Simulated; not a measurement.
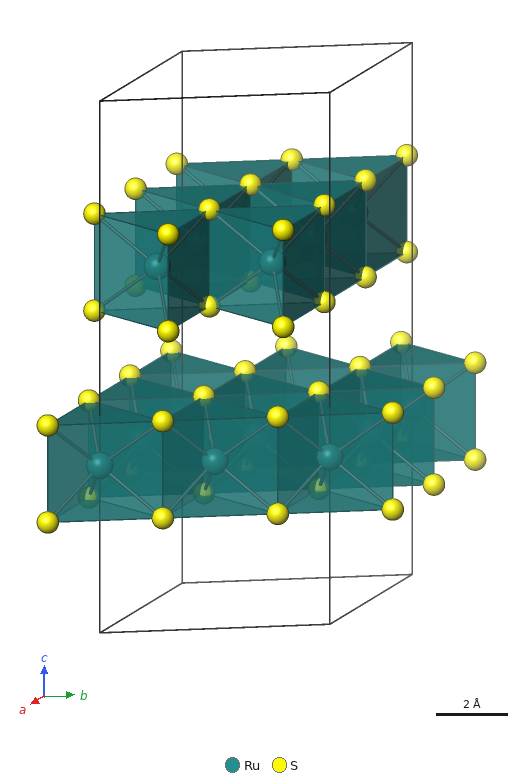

*The structure as given in the input (polyhedral view of the 2 × 2 repeat of the cell, with the vacuum cut short, seen slightly off an axis; polyhedra are completed across the faces of the cell). An atom can appear more than once, as a periodic image.*

# Geometry relaxation of RuS2 (part 1 of 2)

RuS2 (slab, 6 atoms in the cell), computed with DFT PBE+D3(BJ), scalar-relativistic, plane waves, PAW, no spin polarisation.

The input holds or restrains some coordinates. Forces given for the steps count only the free coordinates.

The input:
```yaml
crystal:
  lattice:
    - [3.3031821959, 0.0, 0.0]
    - [-1.651591098, 2.860639695, 0.0]
    - [0.0, 0.0, 23.1171320823]
  atoms:
    - { symbol: Ru, position: [0.0, 0.0, 0.2542185431] }
    - { symbol: S, position: [0.3333333333, 0.6666666667, 0.3167710404] }
    - { symbol: S, position: [0.3333333333, 0.6666666667, 0.1946608249] }
    - { symbol: Ru, position: [1.0, 1.5, 0.5021768607] }
    - { symbol: S, position: [0.6666666667, 0.8333333333, 0.5617368729] }
    - { symbol: S, position: [0.6666666667, 0.8333333333, 0.4396263673] }
basis:
  ecutwfc: 420
kpoints:
  mp_grid: { grid: [12, 12, 1] }
hamiltonian:
  xc: pbe
  dispersion: d3bj
scf:
  occupations: { method: gaussian, width: 0.1 }
output:
  forces: true
  eigenvalues: true
relax:
  adjacent_minimum: "off"
  f_tol: 0.003
  max_steps: 20
  constraints: [{ site: 2 }, { sites: [0, 1, 3, 4, 5], fix: xy }]
efield:
  axis: 3
  dipole_correction: true
  ramp_width: 0.04
```

Machine: 1 thread of Intel Xeon (Granite Rapids), 64 GiB of memory available, shared host.

Command:
```bash
dft run input.yaml --threads 1 --pin off --max-ram 3072MiB --backend cpu --events-out ev --progress --plain --runs-dir out
```

What the program printed:
```
Engine: dft, x86_64-unknown-linux-gnu
Pseudopotentials: kind: paw
Pseudopotential: Ru, paw, valence charge 16, recommended cutoff 420 eV (normal), Ru.paw
Pseudopotential: S, paw, valence charge 6, recommended cutoff 420 eV (normal), S.paw
Functional definition: PBE
  parameter kappa = 0.804
  parameter beta = 0.06672455060314922
  exchange = pbe_x(kappa = kappa, mu = beta*pi^2/3)
  correlation = pbe_c(beta = beta)
Crystal: 6 atoms, lattice volume = 218.439 Å³
Basis set: ecut = 420 eV, 4349 PW (Γ), exchange–correlation on 48×48×320 points (8 copies of the dense FFT grid, shifted against one another)
Bands: 34, of which v1, the nominal top of the filled ones, is band 28 counted from 1 (27 counted from 0)
Symmetry: 2 space group operations
k-points: 43 of 144 (time reversal used)
Non-local potential: Ru, projectors of the file, l = 0: 3, l = 1: 2, l = 2: 2, l = 3: 1
Non-local potential: S, projectors of the file, l = 0: 2, l = 1: 2, l = 2: 2
PAW form: soft (Blöchl's): semilocal exchange-correlation on the pseudo side does not see the compensation charge
PAW one-centre angular grid: Ru, 590 points (default); XC on 64 Gauss nodes
PAW one-centre angular grid: S, 110 points (default); XC on 64 Gauss nodes
Initial density: superposition of atomic densities (neutral atoms: chi_scale 0, normalization atom), corrected by the library's trained network
Initial wavefunctions: pseudopotential atomic-orbital guess
Functional: x = pbe(κ = 0.804, μ = 0.2195149727645171), c = pbe(β = 0.06672455060314922)
SCF iter   1: F=—  HF=-15368.308048 eV  |F-HF|=—  |Δ(HF+E_count)|=         —  Δρ=8.54e-3  dr2=4.98e-1  ethr=1.77e-3  p=-0.000 e·Å  D=-6.77e-6 V/Å  ΔV_dip=0.00 eV  dr2_dipole=1.07e-8  V_vac-E_F(+/−)=4.27/4.27 eV  ⟨swp⟩=10.1  Hψ=7778  notcnv=0
efield: sawtooth ramp at fractional position 0.8582 (placed from the atoms, in the widest stretch of the axis that holds none; the zero of the levels goes with the place), width 0.0400; the density the first Hamiltonian is built on has a dipole p = -0.000 e·Å; the dipole correction subtracts the counter field D = -6.77e-6 V/Å, which shifts the + side's vacuum level by +0.00 eV against the − side's; the planar-averaged density in the ramp window peaks in size at 7.1e-5 e/Å³
preconditioner: auto → LDOS  [metal: Δε(μ)=0.011 eV  Ē_g=7.017 eV  σ=0.100 eV  W_gap=0.06  n_scr=16 (ndim 8)  ℏωp=15.9 eV  f_vac=0.497  D(μ)=6.28/eV (n_scr^D=46)  β→1.0]
SCF iter   2: F=—  HF=-15368.272017 eV  |F-HF|=—  |Δ(HF+E_count)|=   3.60e-2  Δρ=4.75e-3  dr2=9.53e-2  ethr=8.90e-4  p=-0.000 e·Å  D=-4.25e-5 V/Å  ΔV_dip=0.00 eV  dr2_dipole=1.87e-5  V_vac-E_F(+/−)=4.82/4.82 eV  ⟨swp⟩=2.0  Hψ=2013  notcnv=0  defer=29
SCF iter   3: F=—  HF=-15368.265786 eV  |F-HF|=—  |Δ(HF+E_count)|=   6.23e-3  Δρ=2.91e-3  dr2=2.44e-2  ethr=1.70e-4  p=-0.000 e·Å  D=-9.42e-6 V/Å  ΔV_dip=0.00 eV  dr2_dipole=2.85e-6  V_vac-E_F(+/−)=4.79/4.79 eV  ⟨swp⟩=2.5  Hψ=2330  notcnv=0  defer=29
SCF iter   4: F=—  HF=-15368.262643 eV  |F-HF|=—  |Δ(HF+E_count)|=   3.14e-3  Δρ=7.74e-4  dr2=2.05e-3  ethr=4.36e-5  p=-0.000 e·Å  D=-1.34e-5 V/Å  ΔV_dip=0.00 eV  dr2_dipole=2.39e-6  V_vac-E_F(+/−)=4.81/4.81 eV  ⟨swp⟩=2.3  Hψ=2170  notcnv=0  defer=29
SCF iter   5: F=—  HF=-15368.262580 eV  |F-HF|=—  |Δ(HF+E_count)|=   6.33e-5  Δρ=1.69e-4  dr2=1.43e-4  ethr=3.67e-6  p=-0.000 e·Å  D=-7.93e-6 V/Å  ΔV_dip=0.00 eV  dr2_dipole=6.25e-7  V_vac-E_F(+/−)=4.81/4.81 eV  ⟨swp⟩=2.1  Hψ=2244  notcnv=0  defer=29
SCF iter   6: F=—  HF=-15368.262408 eV  |F-HF|=—  |Δ(HF+E_count)|=   1.72e-4  Δρ=5.86e-5  dr2=8.66e-6  ethr=2.55e-7  p=0.000 e·Å  D=2.21e-6 V/Å  ΔV_dip=-0.00 eV  dr2_dipole=1.76e-7  V_vac-E_F(+/−)=4.80/4.80 eV  ⟨swp⟩=2.0  Hψ=2260  notcnv=0  defer=29
SCF iter   7: F=—  HF=-15368.262413 eV  |F-HF|=—  |Δ(HF+E_count)|=   4.94e-6  Δρ=1.81e-5  dr2=1.16e-6  ethr=1.55e-8  p=-0.000 e·Å  D=-9.82e-7 V/Å  ΔV_dip=0.00 eV  dr2_dipole=3.21e-8  V_vac-E_F(+/−)=4.80/4.80 eV  ⟨swp⟩=2.2  Hψ=2456  notcnv=0  defer=29
SCF iter   8: F=-15368.262414 eV  HF=-15368.262414 eV  |F-HF|=1.21e-7  |Δ(HF+E_count)|=   1.06e-6  Δρ=4.88e-6  dr2=6.99e-8  ethr=4.02e-10  p=0.000 e·Å  D=4.46e-6 V/Å  ΔV_dip=-0.00 eV  dr2_dipole=2.55e-12  V_vac-E_F(+/−)=4.80/4.80 eV  ⟨swp⟩=8.5  Hψ=7369  notcnv=0
SCF 1 converged in 8 iterations: F = -15368.262414 eV  dr2 = 6.99e-8
  greatest PAW one-centre occupation: 0.998 electrons in one spin orbital (limit 2), on the Ru atom at site 3 (counted from 0), in its partial waves of l = 0
relax step   1: F+E_penalty+E_count = -15368.26241394 eV  Δ(F+E_penalty+E_count) = +0.000e0 eV  max|allowed force component| = 3.872e-2 eV/Å  Δτ_max = 0.0000 Å  (8 SCF iters, dr2 threshold 2.25e-7 eV, accepted)
Initial density: handed on by an earlier stage of this run
Initial wavefunctions: those handed on with the density
iter 1 solved again at ethr=1.73e-4 eV; its pass at ethr=3.10e-3 eV (dr2=9.72e-2 eV) is discarded
SCF iter   1: F=—  HF=-15368.267593 eV  |F-HF|=—  |Δ(HF+E_count)|=         —  Δρ=1.22e-2  dr2=7.31e-2  ethr=1.73e-4  p=0.000 e·Å  D=4.67e-6 V/Å  ΔV_dip=-0.00 eV  dr2_dipole=1.29e-5  V_vac-E_F(+/−)=4.79/4.79 eV  ⟨swp⟩=2.0  Hψ=5701  notcnv=0  defer=30
efield: sawtooth ramp at fractional position 0.8582 (handed on by an earlier solve), width 0.0400; the density the first Hamiltonian is built on has a dipole p = 0.000 e·Å; the dipole correction subtracts the counter field D = 4.67e-6 V/Å, which shifts the + side's vacuum level by -0.00 eV against the − side's; the planar-averaged density in the ramp window peaks in size at 9.3e-7 e/Å³
preconditioner: auto → LDOS  [metal: Δε(μ)=0.015 eV  Ē_g=7.029 eV  σ=0.100 eV  W_gap=0.09  n_scr=16 (ndim 8)  ℏωp=15.9 eV  f_vac=0.491  D(μ)=6.61/eV (n_scr^D=46)  β→1.0]
SCF iter   2: F=—  HF=-15368.269687 eV  |F-HF|=—  |Δ(HF+E_count)|=   2.09e-3  Δρ=2.45e-3  dr2=1.86e-2  ethr=1.30e-4  p=0.001 e·Å  D=4.71e-4 V/Å  ΔV_dip=-0.01 eV  dr2_dipole=6.93e-5  V_vac-E_F(+/−)=4.78/4.79 eV  ⟨swp⟩=2.0  Hψ=2778  notcnv=0  defer=30
SCF iter   3: F=—  HF=-15368.266495 eV  |F-HF|=—  |Δ(HF+E_count)|=   3.19e-3  Δρ=1.21e-3  dr2=2.96e-3  ethr=3.32e-5  p=0.000 e·Å  D=5.80e-5 V/Å  ΔV_dip=-0.00 eV  dr2_dipole=5.62e-5  V_vac-E_F(+/−)=4.79/4.80 eV  ⟨swp⟩=2.0  Hψ=2543  notcnv=0  defer=30
SCF iter   4: F=—  HF=-15368.265635 eV  |F-HF|=—  |Δ(HF+E_count)|=   8.60e-4  Δρ=1.92e-4  dr2=2.70e-4  ethr=5.29e-6  p=0.000 e·Å  D=1.25e-4 V/Å  ΔV_dip=-0.00 eV  dr2_dipole=2.17e-5  V_vac-E_F(+/−)=4.79/4.80 eV  ⟨swp⟩=2.1  Hψ=2518  notcnv=0  defer=30
SCF iter   5: F=—  HF=-15368.265621 eV  |F-HF|=—  |Δ(HF+E_count)|=   1.37e-5  Δρ=9.19e-5  dr2=5.12e-5  ethr=4.82e-7  p=0.000 e·Å  D=5.74e-5 V/Å  ΔV_dip=-0.00 eV  dr2_dipole=1.17e-7  V_vac-E_F(+/−)=4.80/4.80 eV  ⟨swp⟩=2.0  Hψ=2126  notcnv=0  defer=30
SCF iter   6: F=—  HF=-15368.265441 eV  |F-HF|=—  |Δ(HF+E_count)|=   1.80e-4  Δρ=2.84e-5  dr2=5.48e-6  ethr=9.14e-8  p=0.000 e·Å  D=4.78e-5 V/Å  ΔV_dip=-0.00 eV  dr2_dipole=3.34e-8  V_vac-E_F(+/−)=4.80/4.80 eV  ⟨swp⟩=2.0  Hψ=2151  notcnv=0  defer=30
SCF iter   7: F=—  HF=-15368.265440 eV  |F-HF|=—  |Δ(HF+E_count)|=   3.35e-7  Δρ=1.47e-5  dr2=1.27e-6  ethr=9.79e-9  p=0.000 e·Å  D=2.66e-5 V/Å  ΔV_dip=-0.00 eV  dr2_dipole=1.08e-7  V_vac-E_F(+/−)=4.80/4.80 eV  ⟨swp⟩=2.3  Hψ=2214  notcnv=0  defer=30
SCF iter   8: F=—  HF=-15368.265440 eV  |F-HF|=—  |Δ(HF+E_count)|=   1.86e-8  Δρ=7.11e-6  dr2=4.20e-7  ethr=2.27e-9  p=0.000 e·Å  D=3.36e-5 V/Å  ΔV_dip=-0.00 eV  dr2_dipole=9.45e-8  V_vac-E_F(+/−)=4.80/4.80 eV  ⟨swp⟩=2.6  Hψ=2171  notcnv=0  defer=30
SCF iter   9: F=-15368.265440 eV  HF=-15368.265440 eV  |F-HF|=6.75e-10  |Δ(HF+E_count)|=   7.37e-8  Δρ=2.38e-6  dr2=2.20e-8  ethr=1.67e-10  p=0.000 e·Å  D=3.73e-5 V/Å  ΔV_dip=-0.00 eV  dr2_dipole=5.80e-10  V_vac-E_F(+/−)=4.80/4.80 eV  ⟨swp⟩=7.3  Hψ=7338  notcnv=0
SCF 2 converged in 9 iterations: F = -15368.265440 eV  dr2 = 2.20e-8
  greatest PAW one-centre occupation: 0.998 electrons in one spin orbital (limit 2), on the Ru atom at site 0 (counted from 0), in its partial waves of l = 0
relax step   2: F+E_penalty+E_count = -15368.26544034 eV  Δ(F+E_penalty+E_count) = -3.026e-3 eV  max|allowed force component| = 5.355e-2 eV/Å  Δτ_max = 0.1022 Å  (9 SCF iters, dr2 threshold 9.37e-8 eV, accepted)
SCF iter   1: F=—  HF=-15368.265863 eV  |F-HF|=—  |Δ(HF+E_count)|=         —  Δρ=6.22e-4  dr2=1.94e-4  ethr=1.73e-6  p=0.000 e·Å  D=3.74e-5 V/Å  ΔV_dip=-0.00 eV  dr2_dipole=1.37e-6  V_vac-E_F(+/−)=4.79/4.79 eV  ⟨swp⟩=2.4  Hψ=3222  notcnv=0
efield: sawtooth ramp at fractional position 0.8582 (handed on by an earlier solve), width 0.0400; the density the first Hamiltonian is built on has a dipole p = 0.000 e·Å; the dipole correction subtracts the counter field D = 3.74e-5 V/Å, which shifts the + side's vacuum level by -0.00 eV against the − side's; the planar-averaged density in the ramp window peaks in size at 9.2e-7 e/Å³
preconditioner: auto → LDOS  [metal: Δε(μ)=0.014 eV  Ē_g=7.021 eV  σ=0.100 eV  W_gap=0.08  n_scr=16 (ndim 8)  ℏωp=15.9 eV  f_vac=0.492  D(μ)=6.64/eV (n_scr^D=58)  β→1.0]
SCF iter   2: F=—  HF=-15368.265853 eV  |F-HF|=—  |Δ(HF+E_count)|=   1.06e-5  Δρ=1.14e-4  dr2=3.06e-5  ethr=3.46e-7  p=0.000 e·Å  D=5.26e-5 V/Å  ΔV_dip=-0.00 eV  dr2_dipole=3.52e-6  V_vac-E_F(+/−)=4.79/4.79 eV  ⟨swp⟩=2.0  Hψ=2893  notcnv=0
SCF iter   3: F=—  HF=-15368.265681 eV  |F-HF|=—  |Δ(HF+E_count)|=   1.72e-4  Δρ=5.68e-5  dr2=7.32e-6  ethr=5.47e-8  p=0.000 e·Å  D=1.02e-5 V/Å  ΔV_dip=-0.00 eV  dr2_dipole=4.02e-7  V_vac-E_F(+/−)=4.79/4.79 eV  ⟨swp⟩=2.0  Hψ=2506  notcnv=0
SCF iter   4: F=—  HF=-15368.265680 eV  |F-HF|=—  |Δ(HF+E_count)|=   1.08e-6  Δρ=1.32e-5  dr2=9.61e-7  ethr=1.31e-8  p=0.000 e·Å  D=1.77e-6 V/Å  ΔV_dip=-0.00 eV  dr2_dipole=3.65e-8  V_vac-E_F(+/−)=4.79/4.79 eV  ⟨swp⟩=2.4  Hψ=2521  notcnv=0
SCF iter   5: F=—  HF=-15368.265680 eV  |F-HF|=—  |Δ(HF+E_count)|=   9.89e-8  Δρ=6.30e-6  dr2=3.48e-7  ethr=3.20e-10  p=0.000 e·Å  D=5.01e-6 V/Å  ΔV_dip=-0.00 eV  dr2_dipole=8.46e-9  V_vac-E_F(+/−)=4.79/4.79 eV  ⟨swp⟩=7.4  Hψ=6987  notcnv=0
SCF iter   6: F=-15368.265680 eV  HF=-15368.265680 eV  |F-HF|=3.53e-8  |Δ(HF+E_count)|=   1.86e-8  Δρ=3.02e-6  dr2=7.10e-8  ethr=3.20e-10  p=-0.000 e·Å  D=-3.60e-7 V/Å  ΔV_dip=0.00 eV  dr2_dipole=1.54e-11  V_vac-E_F(+/−)=4.79/4.79 eV  ⟨swp⟩=5.0  Hψ=5406  notcnv=0
SCF 3 converged in 6 iterations: F = -15368.265680 eV  dr2 = 7.10e-8
relax step   3: F+E_penalty+E_count = -15368.26567978 eV  Δ(F+E_penalty+E_count) = -2.394e-4 eV  max|allowed force component| = 9.104e-3 eV/Å  Δτ_max = 0.0048 Å  (6 SCF iters, dr2 threshold 1.79e-7 eV, accepted)
```

Cost: the PBE+D3(BJ) relaxation behind this (6 atoms in its input) took 51 s (wall time) on one thread of Intel Xeon 6975P-C (Granite Rapids). The machine was shared with other jobs. The program was a development build.
